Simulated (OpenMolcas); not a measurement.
**Run report: FLi⁺, relativistic diatomic calculation**

System: FLi⁺.
Method: SA-CASSCF(5,7)/XMS-CASPT2 + RASSI spin-orbit (X2C scalar, AMFI), ANO-RCC-VTZP (OpenMolcas).

### The input
```
&GATEWAY
Coord
2
angstrom
F 0.0 0.0 0.0
Li 0.0 0.0 2.0740
Basis=ANO-RCC-VTZP
Group=XY
RX2C
AMFI
ANGMom
0.0 0.0 0.0
RICD
&SEWARD
&GUESSORB
&RASSCF
FileOrb=$CurrDir/o22.orb
Symmetry=2
Spin=2
nActEl=5 0 0
Inactive=3 0
RAS2=3 4
CIRoot=2 2 1
Linear
Iterations=120 100
OrbListing=Nothing
PRWF=0.15
>>COPY $Project.RasOrb $CurrDir/o22.orb
>>COPY $Project.rasscf.h5 $CurrDir/r22.h5
&CASPT2
XMultistate=all
Imaginary=0.2
IPEA=0.25
MaxIter=40
>>COPY $Project.JobMix JOB001
&RASSCF
CIOnly
FileOrb=$CurrDir/ref.orb
Symmetry=1
Spin=2
nActEl=5 0 0
Inactive=3 0
RAS2=3 4
CIRoot=1 1 1
Linear
Iterations=120 100
OrbListing=Nothing
PRWF=0.15
>>COPY $Project.RasOrb $CurrDir/o21.orb
>>COPY $Project.rasscf.h5 $CurrDir/r21.h5
&CASPT2
XMultistate=all
Imaginary=0.2
IPEA=0.25
MaxIter=40
>>COPY $Project.JobMix JOB002
&RASSI
Nr of JobIphs=2 2 1
1 2
1
SpinOrbit
EJob
Omega
MEES
MESO
Properties=4
'AngMom' 3 'Mltpl  1' 1 'Mltpl  1' 2 'Mltpl  1' 3
Thrs=1.0d-4
>>COPY $Project.rassi.h5 $CurrDir/so.h5
```

The first orbital files come from an earlier step.

Command:
```bash
pymolcas m.inp (one call a module block, same work directory)
```

### Log (extracts)
```
++    Wave function specifications:
      Number of closed shell electrons           6
      Number of electrons in active shells       5
      Number of inactive orbitals                3
      Number of active orbitals                  7
      Number of secondary orbitals              50
      Spin quantum number                      0.5
      State symmetry                             2
++    Orbital specifications:
      Symmetry species                           1   2
                                                 a   b
      Frozen orbitals                            0   0
      Inactive orbitals                          3   0
      Active orbitals                            3   4
      RAS2 orbitals                              3   4
      Secondary orbitals                        26  24
      Number of basis functions                 32  28
      printout of CI-coefficients larger than  0.15 for root  1
      energy=    -106.809756
      conf/sym  111 2222     Coeff  Weight
            28  200 2u00   0.99204 0.98414
      printout of CI-coefficients larger than  0.15 for root  2
      energy=    -106.809756
      conf/sym  111 2222     Coeff  Weight
            64  200 u200   0.99204 0.98414
      Natural orbitals and occupation numbers for root  1
      sym 1:   1.985490   0.001462   0.012975
      sym 2:   1.988215   0.995707   0.004676   0.011476
      Natural orbitals and occupation numbers for root  2
      sym 1:   1.985490   0.001462   0.012975
      sym 2:   0.995707   1.988215   0.011476   0.004676
      RASSCF energy for state  2                   -106.80975590
::    RASSCF root number  1 Total energy:   -106.80975590
::    RASSCF root number  2 Total energy:   -106.80975590
      Von Neumann Entropy (Root   1) =  0.63777
++    Wave function specifications:
      Number of closed shell electrons           2
      Number of electrons in active shells       5
      Number of inactive orbitals                1
      Number of active orbitals                  7
      Number of secondary orbitals              50
      Spin quantum number                      0.5
      State symmetry                             2
      Number of CSFs                           248
      Number of CASSCF root(s) available         2
      CASPT2 state passed to geometry opt.       2
      A file JOBMIX will be created
      This is a MULTI-STATE CASSCF reference
      Number of CI roots used                    2
      These are:                                 1   2
      Off-diagonal elements of Heff are computed
  FINAL CASPT2 RESULT:
      Reference energy:        -106.8097559040
      E2 (Non-variational):      -0.1418087394
      Shift correction:          -0.0001650969
      E2 (Variational):          -0.1419738363
      Total energy:            -106.9517297403
      Reference weight:           0.97858
  FINAL CASPT2 RESULT:
      Reference energy:        -106.8097559035
      E2 (Non-variational):      -0.1418087395
      Shift correction:          -0.0001650969
      E2 (Variational):          -0.1419738364
      Total energy:            -106.9517297400
      Reference weight:           0.97858
       Total XMS-CASPT2 energies:
::    XMS-CASPT2 Root  1     Total energy:   -106.95172974
::    XMS-CASPT2 Root  2     Total energy:   -106.95172974
++    Wave function specifications:
      Number of closed shell electrons           6
      Number of electrons in active shells       5
      Number of inactive orbitals                3
      Number of active orbitals                  7
      Number of secondary orbitals              50
      Spin quantum number                      0.5
      State symmetry                             1
      printout of CI-coefficients larger than  0.15 for root  1
      energy=    -106.647697
      conf/sym  111 2222     Coeff  Weight
           135  u00 2200   0.99128 0.98263
      Natural orbitals and occupation numbers for root  1
      sym 1:   0.996031   0.000519   0.005023
      sym 2:   1.987619   1.987619   0.011595   0.011595
      RASSCF energy for state  1                   -106.64769685
::    RASSCF root number  1 Total energy:   -106.64769685
      Von Neumann Entropy (Root   1) =  0.62962
++    Wave function specifications:
      Number of closed shell electrons           2
      Number of electrons in active shells       5
      Number of inactive orbitals                1
      Number of active orbitals                  7
      Number of secondary orbitals              50
      Spin quantum number                      0.5
      State symmetry                             1
      Number of CSFs                           242
      Number of CASSCF root(s) available         1
      CASPT2 state passed to geometry opt.       1
      A file JOBMIX will be created
      This is a CASSCF or RASSCF reference function
  FINAL CASPT2 RESULT:
      Reference energy:        -106.6476921283
      E2 (Non-variational):      -0.2602156702
      Shift correction:          -0.0063824506
      E2 (Variational):          -0.2665981207
      Total energy:            -106.9142902490
      Reference weight:           0.86933
  SPIN-FREE ENERGIES:
  (Shifted by EMIN (a.u.) =       -106.9517297403)
 SF State       Relative EMIN(au)   Rel lowest level(eV)    D:o, cm**(-1)      Abs_M
     1             0.0000000000        0.0000000000              0.0000         1.0
     2             0.0000000000        0.0000000000              0.0000         1.0
     3             0.0374394913        1.0187804582           8217.0185         0.0
++ Dipole transition strengths (spin-free states):
     for osc. strength at least  1.00000000E-05
      From   To        Osc. strength     Einstein coefficients Ax, Ay, Az (sec-1)    Total A (sec-1)
         1    3       1.44930669E-03  4.66236740E+04  1.86489479E+04  0.00000000E+00  6.52726219E+04
         2    3       1.44930660E-03  1.86489468E+04  4.66236711E+04  0.00000000E+00  6.52726179E+04
 Electric-quadrupole - electric-quadrupole not included
 Electric-dipole - electric-octupole not included
 Electric-dipole - magnetic-quadrupole not included
   Eigenvalues of complex Hamiltonian:
  (Shifted by EMIN (a.u.) =       -106.9517297403)
 SO State       Relative EMIN(au)   Rel lowest level(eV)    D:o, cm**(-1)      Omega
     1            -0.0006056133        0.0000000000              0.0000         1.5
     2            -0.0006056133        0.0000000000              0.0000         1.5
     3             0.0005895012        0.0325207219            262.2973         0.5
     4             0.0005895012        0.0325207219            262.2973         0.5
     5             0.0374556034        1.0356984680           8353.4715         0.5
     6             0.0374556034        1.0356984680           8353.4715         0.5
 Weights of the five most important spin-orbit-free states for each spin-orbit state.
 SO State  Total energy (au)           Spin-free states, spin, and weights
    1        -0.000606       2 0.5  0.5000    1 0.5  0.5000    3 0.5  0.0000
    2        -0.000606       2 0.5  0.5000    1 0.5  0.5000    3 0.5  0.0000
    3         0.000590       2 0.5  0.4998    1 0.5  0.4998    3 0.5  0.0004
    4         0.000590       2 0.5  0.4998    1 0.5  0.4998    3 0.5  0.0004
    5         0.037456       3 0.5  0.9996    2 0.5  0.0002    1 0.5  0.0002
    6         0.037456       3 0.5  0.9996    2 0.5  0.0002    1 0.5  0.0002
++ Dipole transition strengths (SO states):
        for osc. strength at least   1.00000000E-05
      From   To        Osc. strength     Einstein coefficients Ax, Ay, Az (sec-1)    Total A (sec-1)
         1    5       1.47273010E-03  3.42743630E+04  3.42743620E+04  0.00000000E+00  6.85487250E+04
         2    6       1.47273010E-03  3.42743630E+04  3.42743620E+04  0.00000000E+00  6.85487250E+04
         3    5       1.42711039E-03  3.11596740E+04  3.11596732E+04  0.00000000E+00  6.23193472E+04
         4    6       1.42711039E-03  3.11596740E+04  3.11596732E+04  0.00000000E+00  6.23193472E+04
 Electric-quadrupole - electric-quadrupole not included
 Electric-dipole - electric-octupole not included
 Electric-dipole - magnetic-quadrupole not included
```

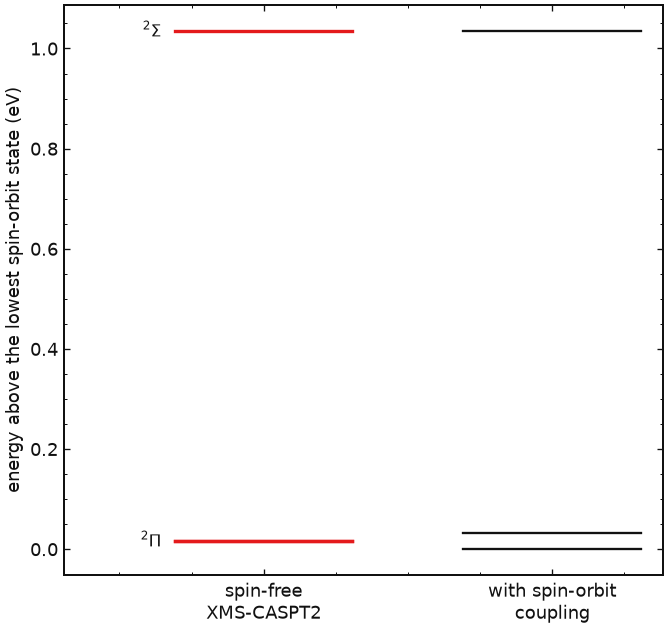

Fig. 1: States up to 2.5 eV at 2.074 Å, without spin-orbit coupling (left, a colour for each spin multiplicity) and with it (right, where close levels merge). The spin-free states run ²Π (0.00 eV), ²Σ (1.02 eV) from the lowest. The lowest spin-orbit levels have |Ω| = 3/2 (0 cm⁻¹), 1/2 (262 cm⁻¹), 1/2 (8,353 cm⁻¹).

### Summary

| quantity | value |
| --- | --- |
| outcome | converged |
| lowest spin-free state | ²Π |
| lowest spin-orbit level | Ω = 3/2, −106.95234 hartree |
| next level | Ω = 1/2, 262 cm⁻¹ |
| hardware | 1 thread of Arm Neoverse V2, 24 GiB of memory available, shared host |
| wall time | 8.6 s |
